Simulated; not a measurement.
# SbP (slab): what the fields show

Input

```
crystal:
  lattice:
    - [3.633, 0.0, 0.0]
    - [-1.8165, 3.146270292, 0.0]
    - [0.0, 0.0, 28.0]
  atoms:
    - { symbol: P, position: [0.3333333333, 0.6666666667, 0.5276071429] }
    - { symbol: Sb, position: [0.6666666667, 0.3333333333, 0.4723928571] }
  periodic: [true, true, false]
basis:
  ecutwfc: 420
kpoints:
  mp_grid: { grid: [9, 9, 1] }
hamiltonian:
  xc: pbe
  dispersion: d3bj
scf:
  occupations: { method: gaussian, width: 0.02 }
output:
  forces: true
  stress: true
  eigenvalues: true
  write_density: true
  write_potential: true
  elf: true
  volumetric_format: npy
```

Command:

```sh
dft run input.yaml --threads 1 --pin off --max-ram 3072MiB --backend cpu --events-out ev --progress --plain --runs-dir out
```

Not relaxed (largest force 1.0 eV/Å).

Level of theory: DFT PBE+D3(BJ), scalar-relativistic, plane waves, PAW.

The density is the valence pseudo-density of a PAW calculation; it isn't the true density close to the nuclei.

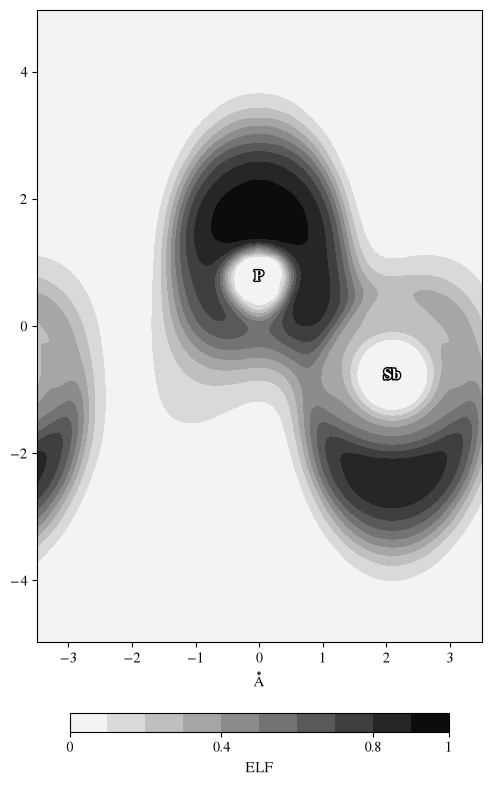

Figure 1. ELF on the (110) plane of the calculation cell, a cut from vacuum to vacuum.

Q: Interpret the plot.

A: The plane passes through P and Sb nuclei. Sb–P (2.61 Å): the ELF peaks at about 0.85 in the valence shell of P, 0.9 Å from its nucleus, and is about 0.70 at the midpoint. The ELF also peaks beside P, away from the bonds: lone-pair regions.

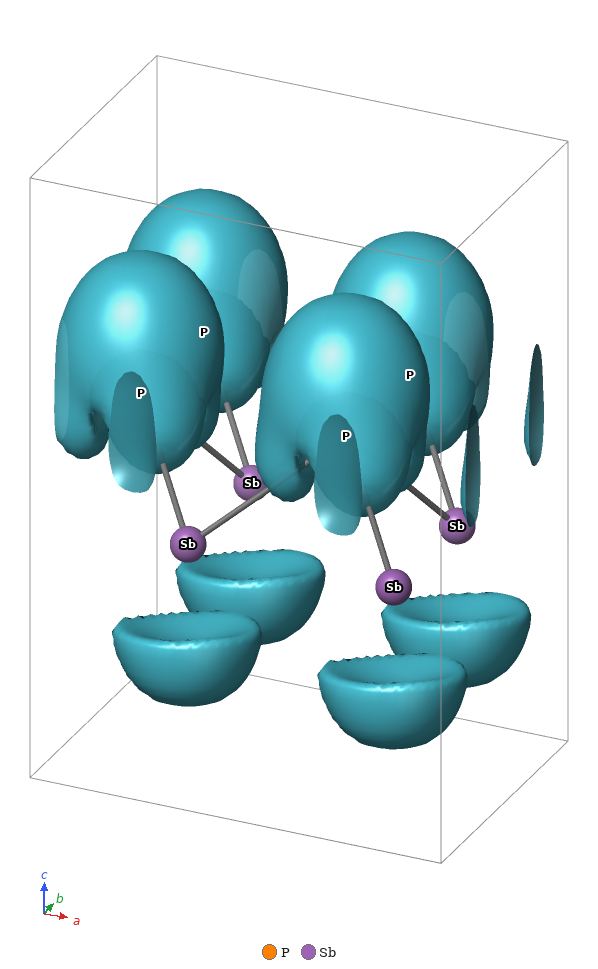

Figure 2. Isosurface of the ELF at 0.75 (cyan), seen slightly off an axis. Core shells and regions of very low density are left out. Sticks mark near contacts.

Q: Identify the bonds, lone pairs and shells in this picture.

A: At this value the surface marks out one lobe on Sb, pointing away from the bonds (lone pairs) and one region wrapped around P (its valence shell), counted in one cell of 2 atoms. Counts are for one cell; the picture repeats the cell along the surface.

Q: Does the calculation give a band gap?

A: It is gapped, with a Kohn–Sham gap of 1.0 eV on the k-point mesh (the band edges may lie off the mesh, which would make the gap smaller).

Time and hardware: the PBE+D3(BJ) single point behind this (2 atoms in its input) took 8.5 s of wall time on one thread of Arm Neoverse V1. The host was shared, and the program was a development build.
